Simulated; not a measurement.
A series of calculations on HfHBrCl$_{4}$

### Relaxation

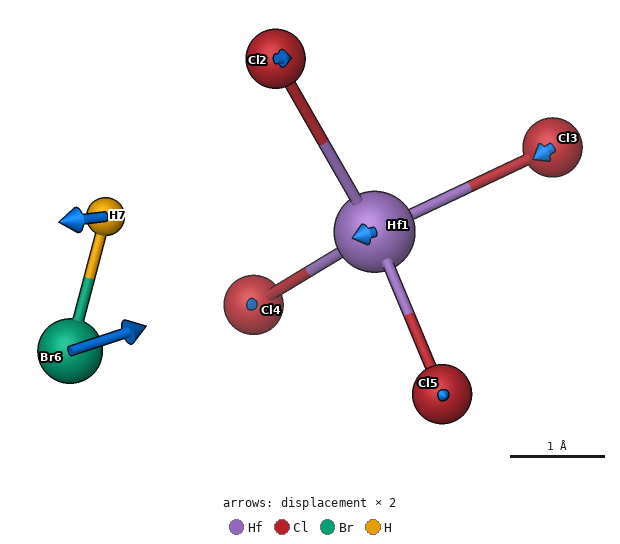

This is a relaxation of HfHBrCl4. The starting structure is drawn; blue arrows show the displacements, 2 times their true length. The two geometries are superimposed by the best rigid fit.

The picture is a ball-and-stick view, seen at a tilt.

The run was meant to prepare an end point of a later path (reaction) calculation, from a guessed geometry; whether the relaxed structure still is that end point isn't judged here.

The calculation used an electronic-structure code, RKS PBE0-D4/def2-SVP. (no spin polarisation; force threshold 0.03 eV/Å; at most 50 steps)

Which element moves most?

Answer. Bromine: up to 0.49 Å, against 0.30 Å for hydrogen.

What did the optimiser do to the structure, and how much energy did it gain?

Answer. The energy falls by 0.216 eV in 9 accepted moves (10 points after the start). The largest force component goes from 1.4 to 0.011 eV/Å. The line search rejected the trial step at point 6 of the run, counted from 0. The atom that moves furthest after the best rigid fit is Br6 (0.49 Å). By element the largest moves are Br 0.49 Å, H 0.30 Å, Hf 0.15 Å, Cl 0.14 Å. Among the contacts that change: Hf1–Br6 3.896 → 3.260 Å, Hf1–Cl2 2.472 → 2.357 Å, Br6–H7 1.500 → 1.427 Å, Hf1–Cl4 2.318 → 2.338 Å. Among the angles between lasting bonds that change: Cl2–Hf1–Cl3 105.7° → 101.3°, Cl3–Hf1–Cl4 106.1° → 102.0°, Cl2–Hf1–Cl4 113.4° → 116.8°. Cost: 36 s on 4 threads of Intel(R) Xeon(R) 6975P-C (Granite Rapids), with other jobs on the host, peak memory 0.48 GiB.

Limits of the set-up: the start holds two separate molecules, 2.6 Å apart at their closest, whose relative position is a soft coordinate.

### Relaxation

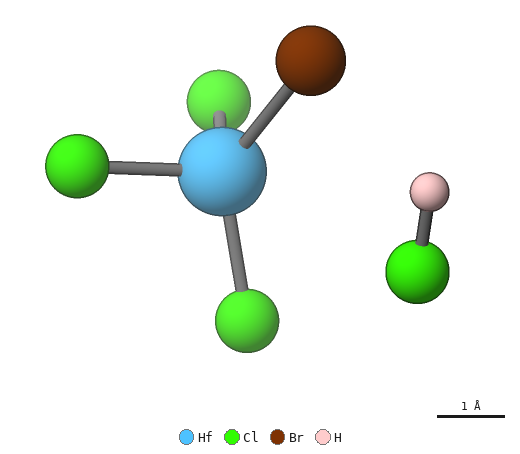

HfHBrCl4, before the relaxation. Style: ball-and-stick. Shown from a free direction.

The run was meant to prepare an end point of a later path (reaction) calculation, from a guessed geometry; whether the relaxed structure still is that end point isn't judged here.

Level of theory: RKS PBE0-D4/def2-SVP.

Input
```yaml
crystal:
  periodic: [false, false, false]
  atoms:
    - { symbol: Hf, position_ang: [-0.605717, 0.0, -0.453569] }
    - { symbol: Cl, position_ang: [0.175188, 0.0, 3.182001] }
    - { symbol: Cl, position_ang: [1.66557, 0.0, 0.067655] }
    - { symbol: Cl, position_ang: [-0.892643, 1.831465, -1.831221] }
    - { symbol: Cl, position_ang: [-0.892643, -1.831465, -1.831221] }
    - { symbol: Br, position_ang: [-2.738134, 0.0, 1.132309] }
    - { symbol: H, position_ang: [-1.144521, 0.0, 3.372047] }
basis:
  gaussian: { orbitals: def2-SVP }
hamiltonian:
  xc: pbe0
  dispersion: d4
relax:
  f_tol: 0.03
  max_steps: 50
output:
  orbitals: {}
```

Launched with:
```bash
dft run input.yaml --threads 4 --pin off --max-ram 5120MiB --backend cpu --events-out ev --progress --plain --runs-dir out
```

Where does the relaxation end?

Answer. The largest move after the best rigid fit is that of Cl2, 0.72 Å. By element the largest moves are Cl 0.72 Å, Br 0.29 Å, Hf 0.29 Å, H 0.20 Å. Among the contacts that change: Hf1–Br6 2.657 → 2.491 Å, Cl2–H7 1.333 → 1.288 Å, Hf1–Cl3 2.330 → 2.317 Å, Hf1–Cl4 2.310 → 2.322 Å. Among the angles between lasting bonds that change: Cl3–Hf1–Br6 130.4° → 111.2°, Cl3–Hf1–Cl4 104.7° → 109.4°, Cl4–Hf1–Br6 104.8° → 108.6°. The energy falls by 21.9 kJ/mol in 9 accepted moves (11 points after the start). The largest force component goes from 1.2 to 0.0049 eV/Å. The line search rejected the trial steps at points 6, 9 of the run, counted from 0. Cost: 38 s on 4 threads of Intel(R) Xeon(R) 6975P-C (Granite Rapids), with other jobs on the host, peak memory 0.48 GiB.

History of the run:

```tsv
step	E − E(0), kJ/mol	largest force component, eV/Å	note
0	0.00	1.1886	
1	-3.38	1.3213	
2	-13.67	0.6772	
3	-15.11	0.7504	
4	-19.40	0.5256	
5	-20.98	0.1890	
6	-20.83	0.6216	rejected
7	-21.63	0.0361	
8	-21.69	0.0310	
9	-21.09	0.6035	rejected
10	-21.80	0.1790	
11	-21.89	0.0049
```

The structure at the end:

```xyz
7

Hf   -0.6980    0.0000   -0.7286
Cl    0.1860    0.0000    3.9050
Cl    1.4215    0.0000    0.2084
Cl   -0.9617    1.8959   -2.0437
Cl   -0.9617   -1.8959   -2.0437
Br   -2.4617    0.0000    1.0300
H    -0.9572    0.0000    3.3106
```

The end point in the same view:

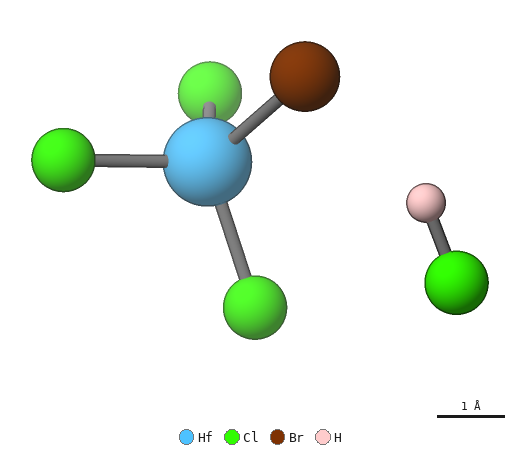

Limits of the set-up: the start holds two separate molecules, 2.7 Å apart at their closest, whose relative position is a soft coordinate.

### Path

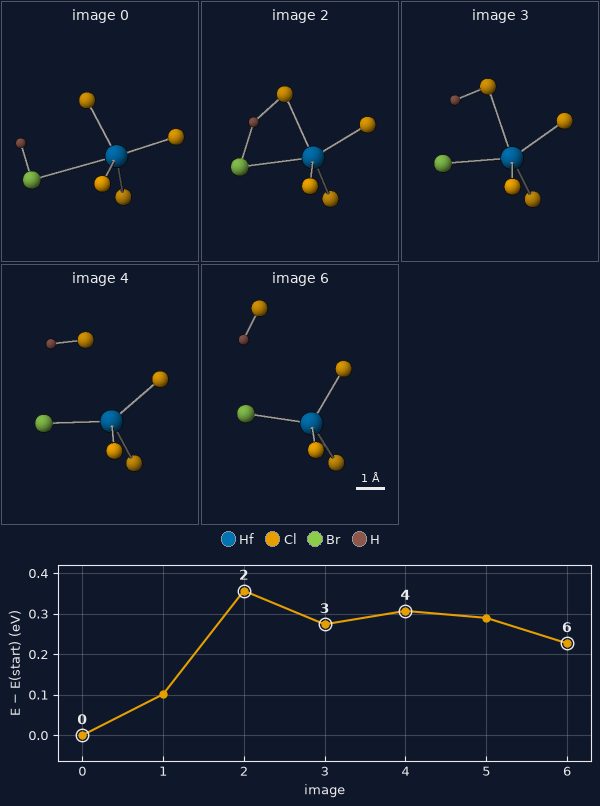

A nudged-elastic-band calculation for HfHBrCl4. Images are numbered from 0 (start) to 6 (end). Style: ball-and-stick. Shown at a tilt.

Theory: RKS PBE0-D4/def2-SVP.

Input
```yaml
crystal:
  periodic: [false, false, false]
  atoms:
    - { symbol: Hf, position_ang: [0.040047, 0.0, 0.020217] }
    - { symbol: Cl, position_ang: [0.405165, 0.0, 2.348309] }
    - { symbol: Cl, position_ang: [2.218407, 0.0, -0.780788] }
    - { symbol: Cl, position_ang: [-0.819613, 1.964903, -0.911241] }
    - { symbol: Cl, position_ang: [-0.819613, -1.964903, -0.911241] }
    - { symbol: Br, position_ang: [-2.972559, 0.0, 1.265986] }
    - { symbol: H, position_ang: [-2.484733, 0.0, 2.606759] }
basis:
  gaussian: { orbitals: def2-SVP }
hamiltonian:
  xc: pbe0
  dispersion: d4
neb:
  order_check: false
  images: 5
  f_tol: 0.05
  max_iterations: 60
  final_atoms:
    - { symbol: Hf, position_ang: [-0.64500635, 0.0, -0.73027036] }
    - { symbol: Cl, position_ang: [0.04167818, 0.0, 3.93671177] }
    - { symbol: Cl, position_ang: [1.43286453, 0.0, 0.29578679] }
    - { symbol: Cl, position_ang: [-0.85274097, 1.895894, -2.05531023] }
    - { symbol: Cl, position_ang: [-0.85274097, -1.895894, -2.05531023] }
    - { symbol: Br, position_ang: [-2.48173594, 0.0, 0.95200684] }
    - { symbol: H, position_ang: [-1.07521748, 0.0, 3.29438641] }
  initial_path:
    images:
      - { positions_ang: [[0.040047, 0.0, 0.020217], [0.405165, 0.0, 2.348309], [2.218407, 0.0, -0.780788], [-0.819613, 1.964903, -0.911241], [-0.819613, -1.964903, -0.911241], [-2.972559, 0.0, 1.265986], [-2.484733, 0.0, 2.606759]] }
      - { positions_ang: [[0.02951163, 0.0, 0.01696432], [0.25722941, 0.0, 2.52556358], [2.27836742, 0.0, -0.78373966], [-0.93458607, 1.99536867, -0.89019377], [-0.93458607, -1.99536867, -0.89019377], [-2.93293774, 0.0, 1.14719944], [-2.19589758, 0.0, 2.51240087]] }
      - { positions_ang: [[0.01897626, 0.0, 0.01371165], [0.10929381, 0.0, 2.70281817], [2.33832784, 0.0, -0.78669132], [-1.04955914, 2.02583433, -0.86914655], [-1.04955914, -2.02583433, -0.86914655], [-2.89331648, 0.0, 1.02841287], [-1.90706216, 0.0, 2.41804273]] }
      - { positions_ang: [[0.00844089, 0.0, 0.01045897], [-0.03864178, 0.0, 2.88007275], [2.39828827, 0.0, -0.78964298], [-1.16453221, 2.0563, -0.84809932], [-1.16453221, -2.0563, -0.84809932], [-2.85369521, 0.0, 0.90962631], [-1.61822674, 0.0, 2.3236846]] }
      - { positions_ang: [[-0.20937485, 0.0, -0.23645081], [-0.01186846, 0.0, 3.23228576], [2.07648036, 0.0, -0.42783306], [-1.0606018, 2.00283133, -1.25050296], [-1.0606018, -2.00283133, -1.25050296], [-2.72970879, 0.0, 0.92375315], [-1.43722365, 0.0, 2.64725187]] }
      - { positions_ang: [[-0.4271906, 0.0, -0.48336058], [0.01490486, 0.0, 3.58449877], [1.75467245, 0.0, -0.06602313], [-0.95667139, 1.94936267, -1.65290659], [-0.95667139, -1.94936267, -1.65290659], [-2.60572237, 0.0, 0.93788], [-1.25622057, 0.0, 2.97081914]] }
      - { positions_ang: [[-0.64500635, 0.0, -0.73027036], [0.04167818, 0.0, 3.93671177], [1.43286453, 0.0, 0.29578679], [-0.85274097, 1.895894, -2.05531023], [-0.85274097, -1.895894, -2.05531023], [-2.48173594, 0.0, 0.95200684], [-1.07521748, 0.0, 3.29438641]] }
```

Launched with:
```bash
dft run input.yaml --threads 4 --pin off --max-ram 5120MiB --backend cpu --events-out ev --progress --plain --runs-dir out
```

Question: Read off the barrier and say what moves.

Answer: Forward barrier 0.36 eV, backward barrier 0.13 eV, with image 2 at the top; the reaction energy is +0.23 eV. The profile has 2 maxima (images 2, 4) with a dip at image 3 (+0.27 eV), so the process runs in steps. The path has more than one stage, and so few images may leave a stage unresolved. Breaking: Br–H (1.43 → 2.73 Å), Cl–Hf (2.36 → 4.72 Å). Forming: Cl–H (2.90 → 1.29 Å). The band converged in 15 iterations. The largest component of the band force went from 3.4 to 0.019 eV/Å. The climbing image converged on the top of the path. Its vibrational analysis gives one imaginary mode (191i cm⁻¹), as a transition state must have.

The run took 3.7 min on 4 threads of Intel(R) Xeon(R) 6975P-C (Granite Rapids), with other jobs on the host, peak memory 0.51 GiB.
